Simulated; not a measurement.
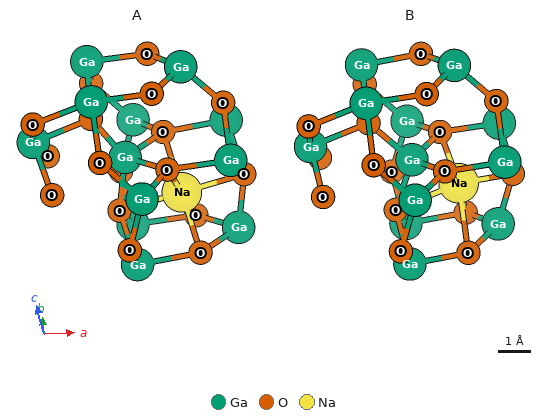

Two geometries of a defect cell of composition Ga₄₈O₇₂Na, drawn at one scale. One is the start of a relaxation, the other its converged end. Style: ball-and-stick. Shown: the atoms within 4.2 Å of the atom that moves most (axes of the cell of the calculation (origin shifted)), from a free direction.

The calculation used an electronic-structure code, DFT, PBEsol, PAW, plane waves. (plane-wave cutoff 420 eV; k-point mesh 1 × 1 × 1; mesh shifted by (0.25, 0.25, 0.25); collinear spin; atoms relaxed in a fixed cell; force threshold 0.03 eV/Å; at most 80 steps)

**Which of the two is the end point?**

Structure A is the relaxed one. After 5 geometry steps the energy has fallen by 6.020 eV per cell of the calculation. The largest force component goes from 8.3 to 0.022 eV/Å. The largest moves, 0.45 Å, are those of Ga atoms. By element the largest moves are Ga 0.45 Å, Na 0.40 Å, O 0.27 Å. The cell stays as it was. Some distances before and after: Ga–Na 2.370 → 2.804 Å, Ga–Na 1.844 → 2.223 Å, Ga–Na 3.172 → 2.807 Å, Na–O 2.466 → 2.131 Å. Bond angles that change, for instance: O–Na–O 159.5° → 179.8°, O–Ga–O 116.9° → 136.1°, O–Na–O 160.7° → 179.8°. The program noted that the starting moments weren't kept. Cost: 11 s on 1 × NVIDIA GB200 with 8 threads of Arm Neoverse-V2, peak memory 2.3 GiB.
